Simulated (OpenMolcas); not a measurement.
# B2 (SMILES B#B): a chain of runs

Aim: a single-point energy (ROHF/3-21G), then a single-point energy (CASSCF(6,8)/3-21G), then a single-point energy (CASPT2(6,8)/3-21G), then a single-point energy, then the energy (SC-NEVPT2(6,8)/3-21G), then the energy, then a single-point energy (MC-PDFT[tPBE](6,8)/3-21G) of B2. 

The calculation is run with OpenMolcas 26.06.

### Step 1. Starting point

The species is B2 (2 atoms), meant as a triplet with charge 0. SMILES: `B#B`. The B1–B2 distance was set to 2.459 Å, away from the relaxed value.

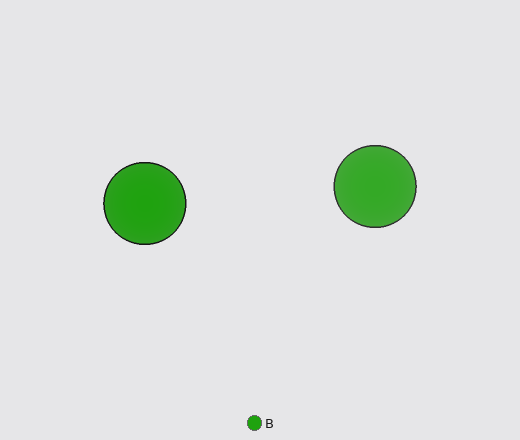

Viewed from a chosen angle; boron green.

### Step 2. A single-point energy at ROHF/3-21G (run 1)

coord.xyz

```xyz
2

B      0.000000     0.000000    -1.053880
B      0.000000     0.000000     1.405120
```

step1.inp

```
* B2 Hartree-Fock
>>> EXPORT MOLCAS_PRINT=2

&GATEWAY
 BASLIB = $CurrDir
 COORD = coord.xyz
 BASIS = 3-21G
 GROUP = NoSym

&SEWARD

&SCF
 UHF
 SPIN = 3
 PRORBITALS = 1 1

&RASSCF
 FILEORB = $Project.UnaOrb
 SPIN = 3
 NACTEL = 2 0 0
 INACTIVE = 4
 RAS2 = 2
 OUTORBITALS = Canonical
 ORBLISTING = Nothing
```

The basis set 3-21G is read from a file made from the Basis Set Exchange's data (not shown).

Run with:

```
$ export MOLCAS_MEM=1860
$ pymolcas step1.inp > step1.log
```

The log of the run (excerpt; [...] marks lines left out):

```text
--- Start Module: gateway ---
[...]
--- Stop Module: gateway /rc=_RC_ALL_IS_WELL_ ---
[...]
      Basis functions           18
[...]
--- Start Module: scf ---
[...]
       Convergence after  20 Iterations
[...]
::    Total SCF energy                                -48.7865154204
[...]
      Total spin, S                                     1.0185246071
[...]
--- Stop Module: scf /rc=_RC_ALL_IS_WELL_ ---
--- Start Module: rasscf ---
[...]
      Number of active orbitals                  2
[...]
      Spin quantum number                      1.0
[...]
      Active orbitals                            2
[...]
      Number of CSFs                             1
[...]
      Number of root(s) required                 1
[...]
      Convergence after 10 iterations
[...]
      printout of CI-coefficients larger than  0.05 for root  1
      energy=     -48.779304
      conf/sym  11     Coeff  Weight
             1  uu   1.00000 1.00000
      Natural orbitals and occupation numbers for root  1
      sym 1:   1.000000   1.000000
      ************************************************************************************************************************
      *                                                    Final results                                                     *
[...]
::    RASSCF root number  1 Total energy:    -48.77930416
[...]
      Total electronic charge=   10.000000
      Total            charge=   -0.000000
[...]
      Dipole Moment (debye):
      Origin of the operator (angstrom)=    0.0000    0.0000    0.1756
                   X= -7.7823E-15               Y= -1.8569E-13               Z= -1.7806E-13           Total=  2.5738E-13
      Quadrupole Moment (debye*angstrom):
[...]
--- Stop Module: rasscf /rc=_RC_ALL_IS_WELL_ ---
[...]
```

Wall time 1.6 s (1 thread of Intel Xeon 6975P-C (Granite Rapids), shared host); peak memory 0.37 GiB.

### Step 3. The energy at CASSCF(6,8)/3-21G (run 2)

coord.xyz is that of step 2.

step2.inp

```
* B2 CASSCF
>>> EXPORT MOLCAS_PRINT=2

&GATEWAY
  BasLib=$CurrDir
  Coord=coord.xyz
  Basis=3-21G
  Group=NoSym

&SEWARD

&RASSCF
  FileOrb=$CurrDir/step1.RasOrb
  Spin=3
  Nactel=6 0 0
  Inactive=2
  Ras2=8
  OrbListing=Nothing
```

The basis set 3-21G is read from a file made from the Basis Set Exchange's data (not shown).

Run with:

```
$ export MOLCAS_MEM=1860
$ pymolcas step2.inp > step2.log
```

The log of the run (excerpt; [...] marks lines left out):

```text
--- Start Module: gateway ---
[...]
--- Stop Module: gateway /rc=_RC_ALL_IS_WELL_ ---
--- Start Module: seward ---
[...]
      Basis functions           18
--- Stop Module: seward /rc=_RC_ALL_IS_WELL_ ---
--- Start Module: rasscf ---
[...]
      Number of active orbitals                  8
[...]
      Spin quantum number                      1.0
[...]
      Active orbitals                            8
[...]
      Number of CSFs                          1512
[...]
      Number of root(s) required                 1
[...]
      Convergence after  8 iterations
[...]
      printout of CI-coefficients larger than  0.05 for root  1
      energy=     -48.879899
      conf/sym  11111111     Coeff  Weight
             1  22uu0000  -0.90891 0.82612
            12  2u200u00   0.14822 0.02197
            26  2udu000u   0.09075 0.00823
            38  ud2u000u   0.05247 0.00275
            46  2uud000u   0.05401 0.00292
            68  udu20u00  -0.09705 0.00942
[...]
      Natural orbitals and occupation numbers for root  1
      sym 1:   1.919262   1.858206   0.975259   0.934106   0.058652   0.114450   0.049885   0.090179
      ************************************************************************************************************************
      *                                                    Final results                                                     *
[...]
::    RASSCF root number  1 Total energy:    -48.87989872
[...]
      Total electronic charge=   10.000000
      Total            charge=   -0.000000
[...]
      Dipole Moment (debye):
      Origin of the operator (angstrom)=    0.0000    0.0000    0.1756
                   X= -7.3634E-15               Y= -2.4715E-13               Z=  1.4208E-13           Total=  2.8518E-13
      Quadrupole Moment (debye*angstrom):
[...]
--- Stop Module: rasscf /rc=_RC_ALL_IS_WELL_ ---
[...]
```

It took 1.3 s on 1 thread of Intel Xeon 6975P-C (Granite Rapids), shared host; peak memory 0.37 GiB.

### Step 4. The energy at CASPT2(6,8)/3-21G (run 3)

coord.xyz is that of step 3.

step3.input

```
* B2 CASPT2
&gateway
baslib=$CurrDir
coord=coord.xyz
basis=3-21G
group=NoSym
&seward
&rasscf
fileorb=$CurrDir/step2.RasOrb
spin=3
nactel=6 0 0
inactive=2
ras2=8
orblisting=Nothing
&caspt2
ipea=0.25
imaginary=0.1
frozen=2
```

The basis set 3-21G is read from a file made from the Basis Set Exchange's data (not shown).

Run with:

```
$ export MOLCAS_MEM=1860
$ pymolcas step3.input > step3.log
```

The log of the run (excerpt; [...] marks lines left out):

```text
--- Start Module: gateway ---
[...]
--- Stop Module: gateway /rc=_RC_ALL_IS_WELL_ ---
[...]
      Basis functions           18
[...]
--- Start Module: rasscf ---
[...]
      Number of active orbitals                  8
[...]
      Spin quantum number                      1.0
[...]
      Active orbitals                            8
[...]
      Number of CSFs                          1512
[...]
      Number of root(s) required                 1
[...]
      Convergence after  6 iterations
[...]
      printout of CI-coefficients larger than  0.05 for root  1
      energy=     -48.879899
      conf/sym  11111111     Coeff  Weight
             1  22uu0000   0.90891 0.82613
            12  2u200u00  -0.14822 0.02197
            26  2udu000u  -0.09075 0.00823
            38  ud2u000u  -0.05247 0.00275
            46  2uud000u  -0.05401 0.00292
            68  udu20u00   0.09705 0.00942
[...]
      Natural orbitals and occupation numbers for root  1
      sym 1:   1.919262   1.858208   0.975261   0.934107   0.058651   0.114449   0.049885   0.090177
      ************************************************************************************************************************
      *                                                    Final results                                                     *
[...]
::    RASSCF root number  1 Total energy:    -48.87989872
[...]
      Total electronic charge=   10.000000
      Total            charge=   -0.000000
[...]
      Dipole Moment (debye):
      Origin of the operator (angstrom)=    0.0000    0.0000    0.1756
                   X=  5.0396E-15               Y=  6.9912E-14               Z=  1.8272E-13           Total=  1.9570E-13
      Quadrupole Moment (debye*angstrom):
[...]
--- Stop Module: rasscf /rc=_RC_ALL_IS_WELL_ ---
--- Start Module: caspt2 ---
[...]
 ###    WARNING: User changed nr of frozen orbitals.                         ###
 ###############################################################################
[...]
      E2 (Variational):          -0.0168103323
      Total energy:             -48.8967090491
[...]
      Reference weight:           0.99128
[...]
::    CASPT2 Root  1     Total energy:    -48.89670905
[...]
--- Stop Module: caspt2 /rc=_RC_ALL_IS_WELL_ ---
[...]
```

It took 1.8 s on 1 thread of Intel Xeon 6975P-C (Granite Rapids), shared host; peak memory 0.37 GiB.

### Step 5. A single-point energy at CASPT2[IPEA 0](6,8)/3-21G (run 4)

coord.xyz is that of step 4.

step4.inp

```
&GATEWAY
 BasLib
 $CurrDir
 Coord
 coord.xyz
 Basis
 3-21G
 Group
 NoSym

&SEWARD

&RASSCF
 FileOrb
 $CurrDir/step2.RasOrb
 Spin
 3
 Nactel
 6 0 0
 Inactive
 2
 Ras2
 8
 OrbListing
 Nothing

&CASPT2
 IPEA
 0
 Imaginary
 0.1
 Frozen
 2
```

The basis set 3-21G is read from a file made from the Basis Set Exchange's data (not shown).

Run with:

```
$ export MOLCAS_MEM=1860
$ pymolcas step4.inp > step4.log
```

The log of the run (excerpt; [...] marks lines left out):

```text
--- Start Module: gateway ---
[...]
--- Stop Module: gateway /rc=_RC_ALL_IS_WELL_ ---
[...]
      Basis functions           18
[...]
--- Start Module: rasscf ---
[...]
      Number of active orbitals                  8
[...]
      Spin quantum number                      1.0
[...]
      Active orbitals                            8
[...]
      Number of CSFs                          1512
[...]
      Number of root(s) required                 1
[...]
      Convergence after  6 iterations
[...]
      printout of CI-coefficients larger than  0.05 for root  1
      energy=     -48.879899
      conf/sym  11111111     Coeff  Weight
             1  22uu0000   0.90891 0.82613
            12  2u200u00  -0.14822 0.02197
            26  2udu000u  -0.09075 0.00823
            38  ud2u000u  -0.05247 0.00275
            46  2uud000u  -0.05401 0.00292
            68  udu20u00   0.09705 0.00942
[...]
      Natural orbitals and occupation numbers for root  1
      sym 1:   1.919262   1.858208   0.975261   0.934107   0.058651   0.114449   0.049885   0.090177
      ************************************************************************************************************************
      *                                                    Final results                                                     *
[...]
::    RASSCF root number  1 Total energy:    -48.87989872
[...]
      Total electronic charge=   10.000000
      Total            charge=   -0.000000
[...]
      Dipole Moment (debye):
      Origin of the operator (angstrom)=    0.0000    0.0000    0.1756
                   X=  5.0396E-15               Y=  6.9912E-14               Z=  1.8272E-13           Total=  1.9570E-13
      Quadrupole Moment (debye*angstrom):
[...]
--- Stop Module: rasscf /rc=_RC_ALL_IS_WELL_ ---
--- Start Module: caspt2 ---
[...]
 ###    WARNING: User changed nr of frozen orbitals.                         ###
 ###############################################################################
[...]
      E2 (Variational):          -0.0181976969
      Total energy:             -48.8980964137
[...]
      Reference weight:           0.98975
[...]
::    CASPT2 Root  1     Total energy:    -48.89809641
[...]
--- Stop Module: caspt2 /rc=_RC_ALL_IS_WELL_ ---
[...]
```

Wall time 1.7 s (1 thread of Intel Xeon 6975P-C (Granite Rapids), shared host); peak memory 0.37 GiB.

### Step 6. The energy at SC-NEVPT2(6,8)/3-21G (run 5)

coord.xyz is that of step 5.

step5.input

```
>>> EXPORT MOLCAS_PRINT=2

&GATEWAY
 BasLib=$CurrDir
 Coord=coord.xyz
 Basis=3-21G
 Group=NoSym

&SEWARD

&RASSCF
 FileOrb=$CurrDir/step2.RasOrb
 Spin=3
 Nactel=6 0 0
 Inactive=2
 Ras2=8
 OrbListing=Nothing

&CASPT2
 SC-NEVPT2
 Frozen=2
```

The basis set 3-21G is read from a file made from the Basis Set Exchange's data (not shown).

Run with:

```
$ export MOLCAS_MEM=1860
$ pymolcas step5.input > step5.log
```

The log of the run (excerpt; [...] marks lines left out):

```text
--- Start Module: gateway ---
[...]
--- Stop Module: gateway /rc=_RC_ALL_IS_WELL_ ---
[...]
      Basis functions           18
[...]
--- Start Module: rasscf ---
[...]
      Number of active orbitals                  8
[...]
      Spin quantum number                      1.0
[...]
      Active orbitals                            8
[...]
      Number of CSFs                          1512
[...]
      Number of root(s) required                 1
[...]
      Convergence after  6 iterations
[...]
      printout of CI-coefficients larger than  0.05 for root  1
      energy=     -48.879899
      conf/sym  11111111     Coeff  Weight
             1  22uu0000   0.90891 0.82613
            12  2u200u00  -0.14822 0.02197
            26  2udu000u  -0.09075 0.00823
            38  ud2u000u  -0.05247 0.00275
            46  2uud000u  -0.05401 0.00292
            68  udu20u00   0.09705 0.00942
[...]
      Natural orbitals and occupation numbers for root  1
      sym 1:   1.919262   1.858208   0.975261   0.934107   0.058651   0.114449   0.049885   0.090177
      ************************************************************************************************************************
      *                                                    Final results                                                     *
[...]
::    RASSCF root number  1 Total energy:    -48.87989872
[...]
      Total electronic charge=   10.000000
      Total            charge=   -0.000000
[...]
      Dipole Moment (debye):
      Origin of the operator (angstrom)=    0.0000    0.0000    0.1756
                   X=  5.0396E-15               Y=  6.9912E-14               Z=  1.8272E-13           Total=  1.9570E-13
      Quadrupole Moment (debye*angstrom):
[...]
--- Stop Module: rasscf /rc=_RC_ALL_IS_WELL_ ---
--- Start Module: caspt2 ---
[...]
 ###    WARNING: User changed nr of frozen orbitals.                         ###
 ###############################################################################
[...]
      E2 (Variational):          -0.0158162886
[...]
      E2 (Variational):          -0.0155433874
      Total energy:             -48.8954421042
[...]
      Reference weight:           0.99237
[...]
::    SC-NEVPT2 Root  1     Total energy:    -48.89544210
[...]
--- Stop Module: caspt2 /rc=_RC_ALL_IS_WELL_ ---
[...]
```

It took 1.9 s on 1 thread of Intel Xeon 6975P-C (Granite Rapids), shared host; peak memory 0.37 GiB.

### Step 7. The energy at PC-NEVPT2(6,8)/3-21G (run 6)

coord.xyz is that of step 6.

step6.inp

```
* B2 NEVPT2

&gateway
  baslib
  $CurrDir
  coord
  coord.xyz
  basis
  3-21G
  group
  NoSym

&seward

&rasscf
  fileorb
  $CurrDir/step2.RasOrb
  spin
  3
  nactel
  6 0 0
  inactive
  2
  ras2
  8
  orblisting
  Nothing

&caspt2
  pc-nevpt2
  frozen
  2
```

The basis set 3-21G is read from a file made from the Basis Set Exchange's data (not shown).

Run with:

```
$ export MOLCAS_MEM=1860
$ pymolcas step6.inp > step6.log
```

The log of the run (excerpt; [...] marks lines left out):

```text
--- Start Module: gateway ---
[...]
--- Stop Module: gateway /rc=_RC_ALL_IS_WELL_ ---
[...]
      Basis functions           18
[...]
--- Start Module: rasscf ---
[...]
      Number of active orbitals                  8
[...]
      Spin quantum number                      1.0
[...]
      Active orbitals                            8
[...]
      Number of CSFs                          1512
[...]
      Number of root(s) required                 1
[...]
      Convergence after  6 iterations
[...]
      printout of CI-coefficients larger than  0.05 for root  1
      energy=     -48.879899
      conf/sym  11111111     Coeff  Weight
             1  22uu0000   0.90891 0.82613
            12  2u200u00  -0.14822 0.02197
            26  2udu000u  -0.09075 0.00823
            38  ud2u000u  -0.05247 0.00275
            46  2uud000u  -0.05401 0.00292
            68  udu20u00   0.09705 0.00942
[...]
      Natural orbitals and occupation numbers for root  1
      sym 1:   1.919262   1.858208   0.975261   0.934107   0.058651   0.114449   0.049885   0.090177
      ************************************************************************************************************************
      *                                                    Final results                                                     *
[...]
::    RASSCF root number  1 Total energy:    -48.87989872
[...]
      Total electronic charge=   10.000000
      Total            charge=   -0.000000
[...]
      Dipole Moment (debye):
      Origin of the operator (angstrom)=    0.0000    0.0000    0.1756
                   X=  5.0396E-15               Y=  6.9912E-14               Z=  1.8272E-13           Total=  1.9570E-13
      Quadrupole Moment (debye*angstrom):
[...]
--- Stop Module: rasscf /rc=_RC_ALL_IS_WELL_ ---
--- Start Module: caspt2 ---
[...]
 ###    WARNING: User changed nr of frozen orbitals.                         ###
 ###############################################################################
[...]
      E2 (Variational):          -0.0158162886
[...]
      E2 (Variational):          -0.0155433874
      Total energy:             -48.8954421042
[...]
      Reference weight:           0.99237
[...]
::    PC-NEVPT2 Root  1     Total energy:    -48.89571501
[...]
--- Stop Module: caspt2 /rc=_RC_ALL_IS_WELL_ ---
[...]
```

Wall time 1.9 s (1 thread of Intel Xeon 6975P-C (Granite Rapids), shared host); peak memory 0.37 GiB.

### Step 8. The energy at MC-PDFT[tPBE](6,8)/3-21G (run 7)

coord.xyz is that of step 7.

step7.input

```
&GATEWAY
  BasLib=$CurrDir
  Coord=coord.xyz
  Basis=3-21G
  Group=NoSym

&SEWARD

&RASSCF
  FileOrb=$CurrDir/step2.RasOrb
  Spin=3
  Nactel=6 0 0
  Inactive=2
  Ras2=8
  OrbListing=Nothing

&MCPDFT
  KSDFT=T:PBE
```

The basis set 3-21G is read from a file made from the Basis Set Exchange's data (not shown).

Run with:

```
$ export MOLCAS_MEM=1860
$ pymolcas step7.input > step7.log
```

The log of the run (excerpt; [...] marks lines left out):

```text
--- Start Module: gateway ---
[...]
--- Stop Module: gateway /rc=_RC_ALL_IS_WELL_ ---
[...]
      Basis functions           18
[...]
--- Start Module: rasscf ---
[...]
      Number of active orbitals                  8
[...]
      Spin quantum number                      1.0
[...]
      Active orbitals                            8
[...]
      Number of CSFs                          1512
[...]
      Number of root(s) required                 1
[...]
      Convergence after  6 iterations
[...]
      printout of CI-coefficients larger than  0.05 for root  1
      energy=     -48.879899
      conf/sym  11111111     Coeff  Weight
             1  22uu0000   0.90891 0.82613
            12  2u200u00  -0.14822 0.02197
            26  2udu000u  -0.09075 0.00823
            38  ud2u000u  -0.05247 0.00275
            46  2uud000u  -0.05401 0.00292
            68  udu20u00   0.09705 0.00942
[...]
      Natural orbitals and occupation numbers for root  1
      sym 1:   1.919262   1.858208   0.975261   0.934107   0.058651   0.114449   0.049885   0.090177
      ************************************************************************************************************************
      *                                                    Final results                                                     *
[...]
::    RASSCF root number  1 Total energy:    -48.87989872
[...]
      Total electronic charge=   10.000000
      Total            charge=   -0.000000
[...]
      Dipole Moment (debye):
      Origin of the operator (angstrom)=    0.0000    0.0000    0.1756
                   X=  5.0396E-15               Y=  6.9912E-14               Z=  1.8272E-13           Total=  1.9570E-13
      Quadrupole Moment (debye*angstrom):
[...]
--- Stop Module: rasscf /rc=_RC_ALL_IS_WELL_ ---
--- Start Module: mcpdft ---
[...]
 ###    WARNING: Deprecation warning: KSDF should be replaced                ###
 ###    with FUNC keyword                                                    ###
 ###############################################################################
[...]
::    MCPDFT root number  1 Total energy:    -48.98499683
--- Stop Module: mcpdft /rc=_RC_ALL_IS_WELL_ ---
[...]
```

Wall time 1.4 s (1 thread of Intel Xeon 6975P-C (Granite Rapids), shared host); peak memory 0.37 GiB.

### Step 9. What came out

| quantity | value |
| --- | --- |
| run 1, ROHF/3-21G: total energy | -48.77930 Eh |
| run 1, ROHF/3-21G: dipole moment | 0.00 D |
| run 2, CASSCF(6,8)/3-21G: total energy | -48.87990 Eh |
| run 2, CASSCF(6,8)/3-21G: dipole moment (CASSCF density) | 0.00 D |
| run 3, CASPT2(6,8)/3-21G: total energy | -48.89671 Eh |
| run 3, CASPT2(6,8)/3-21G: dipole moment (CASSCF density) | 0.00 D |
| run 4, CASPT2[IPEA 0](6,8)/3-21G: total energy | -48.89810 Eh |
| run 4, CASPT2[IPEA 0](6,8)/3-21G: dipole moment (CASSCF density) | 0.00 D |
| run 5, SC-NEVPT2(6,8)/3-21G: total energy | -48.89544 Eh |
| run 5, SC-NEVPT2(6,8)/3-21G: dipole moment (CASSCF density) | 0.00 D |
| run 6, PC-NEVPT2(6,8)/3-21G: total energy | -48.89572 Eh |
| run 6, PC-NEVPT2(6,8)/3-21G: dipole moment (CASSCF density) | 0.00 D |
| run 7, MC-PDFT[tPBE](6,8)/3-21G: total energy | -48.98500 Eh |
| run 7, MC-PDFT[tPBE](6,8)/3-21G: dipole moment (CASSCF density) | 0.00 D |
